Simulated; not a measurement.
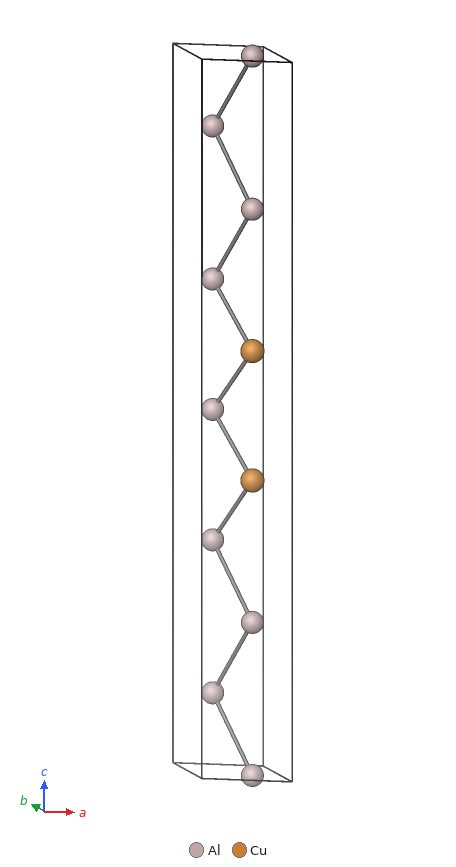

View slightly off an axis, drawn as a ball-and-stick model. The lines enclose the conventional unit cell; boundary atoms appear with their images.

Al4Cu, space group P-6m2 (No. 187), a = 2.824 Å, b = 2.824 Å, c = 22.431 Å, α = 90.00°, β = 90.00°, γ = 120.00°. The structure comes from a structure type filled with these elements by a generator (whether the compound takes this form wasn't checked). Earlier steps of the study, as a rule a relaxation of our own, may have changed the cell and positions, so they can lie some per cent off the listed ones. It was the input of a calculation with the program.

This one geometry was computed with an electronic-structure code (DFT, plane waves, PAW) at three levels of theory: PBE, r2SCAN and LDA.

Question: Which level gives the highest pressure at this volume, and what does that say about its equilibrium volume?

Answer: Highest: PBE (0.0 GPa), which points to the largest equilibrium volume. Lowest, with the smallest volume: LDA (-4.8 GPa). Levels within 0.5 GPa of each other can't be told apart.

Question: How does the band gap change with the level of theory?

Answer: All levels give a metal.

Question: Collect the results in a table.

Answer:
| level | cutoff (eV) | k-mesh of the run's cell | gap (eV) | pressure (GPa) |
| --- | --- | --- | --- | --- |
| PBE | 420 | 18×18×2 | metal | 0.0 |
| r2SCAN | 500 | 18×18×2 | metal | -3.4 |
| LDA | 420 | 18×18×2 | metal | -4.8 |

Gaps are taken on the k-mesh, the band path or extra points of each run.

Wall-clock times with 10 atoms in the input: LDA single point, 77 s; PBE single point, 78 s; r2SCAN single point, 1.9 min. They ran on 4 threads of Arm Neoverse V1. Launch command: `dft run input.yaml --threads 4 --pin off --max-ram 8192MiB --backend cpu --events-out ev --progress --plain --runs-dir out`. The times give a sense of scale, and aren't a controlled comparison. The hosts were shared, so the times are rough. The program was a development build.
